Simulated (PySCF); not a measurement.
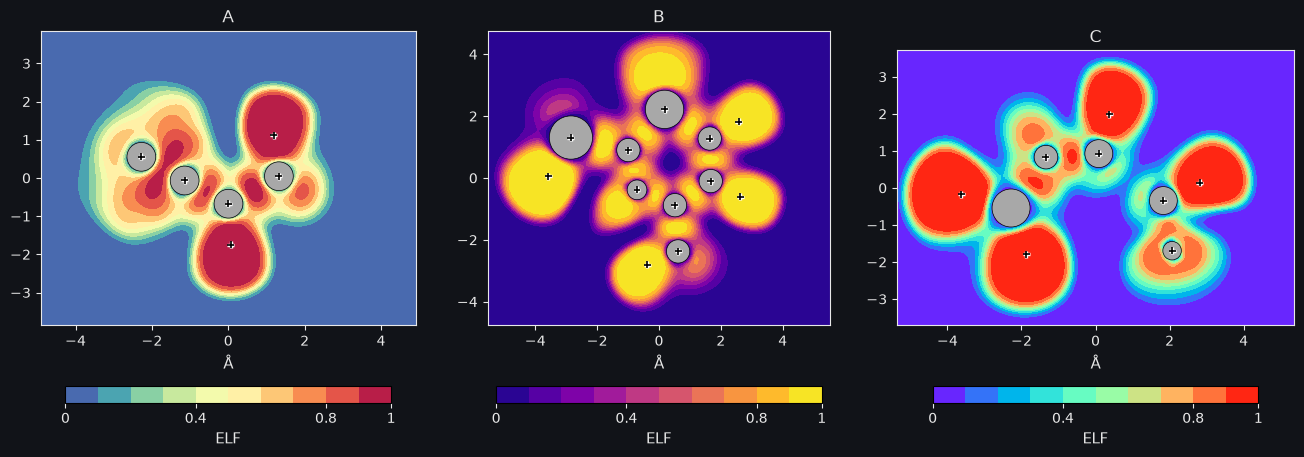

The electron localisation function of 3 systems, each on a plane through atoms (crosses mark nuclei in the plane; grey discs cover the cores).

All numbers below come from PBE0/def2-SVPD, SCF density, gas phase (PySCF 2.14.0).

System 1: C5H6F2O (SMILES C=C=CCOC(F)F), the plane of atoms C2, C3 and H11. Geometry: GFN2-xTB.

```xyz
14

C     2.4860   -0.8978   -0.0422
C     1.5885    0.0286   -0.1244
C     0.6903    0.9654   -0.1780
C    -0.5156    1.0118    0.7200
O    -1.7291    0.7614   -0.0057
C    -1.8732   -0.5027   -0.4370
F    -2.3505   -1.3177    0.5491
F    -2.7937   -0.5294   -1.4101
H     2.4104   -1.8135   -0.6062
H     3.3572   -0.7898    0.5834
H     0.7505    1.7462   -0.9235
H    -0.4218    0.2934    1.5419
H    -0.6568    2.0158    1.1247
H    -0.9430   -0.9722   -0.8142
```

System 2: C4H10FNSi, the plane of atoms F1, C2 and H8. Geometry: GFN2-xTB.

```xyz
17

F    -0.8883   -0.0217    2.8637
C    -1.3661    0.2688    1.6083
C    -0.4626    1.1750    0.7690
C    -0.5925    0.1834   -0.4012
N     0.6021   -0.1679   -1.1042
Si    2.1850   -0.3323   -0.4409
C    -1.2047   -0.8525    0.5806
H    -2.3895    0.6286    1.7450
H    -0.8090    2.1899    0.5934
H     0.5446    1.1974    1.1729
H    -1.3433    0.5241   -1.1230
H     0.3949   -0.7259   -1.9178
H     2.9433   -0.9553   -1.5225
H     2.2584   -1.1633    0.7688
H     2.6952    1.0055   -0.1255
H    -2.1115   -1.3639    0.2671
H    -0.4629   -1.5780    0.9057
```

System 3: C5H8NPSi (SMILES Cc1ccpc([SiH3])n1), the plane of atoms C2, C3 and H12. Geometry: GFN2-xTB.

```xyz
16

C    -1.3143    2.0412    0.3549
C    -0.8588    0.6408    0.0776
C    -1.7931   -0.3532   -0.2138
C    -1.4320   -1.6553   -0.4766
P     0.2072   -2.2321   -0.4823
C     1.0256   -0.7257   -0.0851
Si    2.9205   -0.7052    0.0612
N     0.4476    0.4365    0.1299
H    -1.8536    2.4404   -0.5031
H    -1.9842    2.0591    1.2137
H    -0.4521    2.6690    0.5594
H    -2.8407   -0.0807   -0.2308
H    -2.2099   -2.3789   -0.6956
H     3.3332    0.6544    0.3908
H     3.3116   -1.6558    1.1063
H     3.4853   -1.1455   -1.2179
```

Question: Match each panel to its system.

Answer: Panel A is system 1, C5H6F2O: the plane holds C and H. C–C (1.29 Å): the ELF peaks at about 0.90 between the atoms: a short, multiple covalent bond. Panel B is system 3, C5H8NPSi: the plane holds C, P, Si, N and H. C–N (1.32 Å): the ELF peaks at about 0.90 between the atoms: a covalent bond. Panel C is system 2, C4H10FNSi: the plane holds F, C, N and H. C–F (1.37 Å): the ELF peaks at about 0.85 between the atoms; a polar covalent bond.

Cost: 3 timed runs behind this (TDDFT PBE0/def2-SVPD; inputs of 14 to 17 atoms) needed 43 to 57 s of wall time each, on one thread of Arm Neoverse V1 or Arm Neoverse V2. The hosts were shared, so the times are rough.
